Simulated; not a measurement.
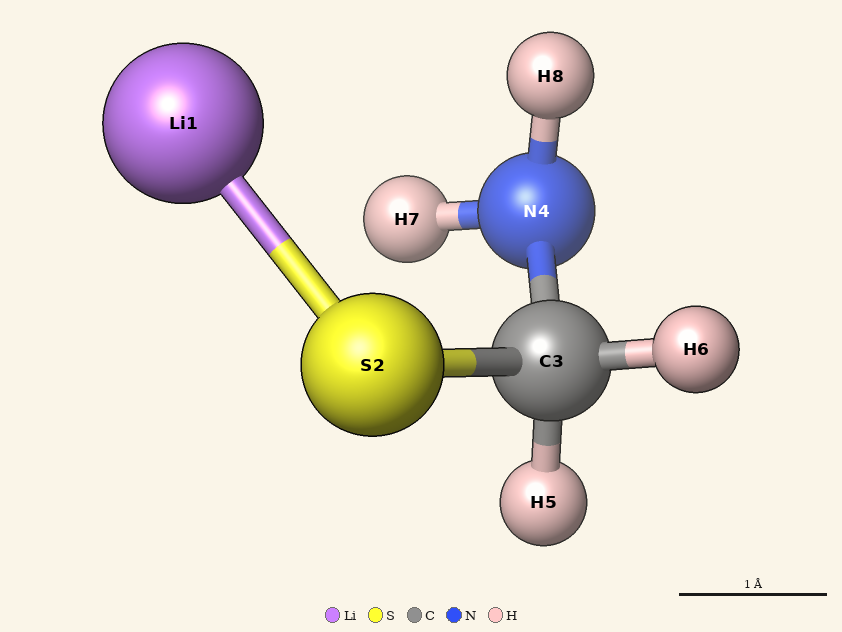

Orthographic view. Depth is shown by fading: the farther an atom, the more it takes the colour of the background. The computed structure is the end point of a PBE0-D4/def2-TZVP optimisation. No frequency run is at hand to confirm it as a minimum.

Give the geometry as a Z-matrix, atoms in numerical order, with these reference atoms: 2 to 1; 3 to 2, 1; 4 to 3, 2, 1; 5 to 3, 4, 2; 6 to 3, 5, 4; 7 to 4, 3, 6; 8 to 4, 7, 3.

```
Li 
S    1   2.133
C    2   1.833   1   105.0
N    3   1.446   2   119.2   1    -0.2
H    3   1.091   4   107.8   2   122.3
H    3   1.091   5   107.2   4  -115.8
H    4   1.013   3   111.2   6   176.9
H    4   1.013   7   109.0   3  -123.0
```

Timing: a run of the PBE0-D4/def2-TZVP relaxation behind this (8 atoms in its input) needed 31 s of wall time on 2 threads of Arm Neoverse V2. The host was shared, and the program was a development build.
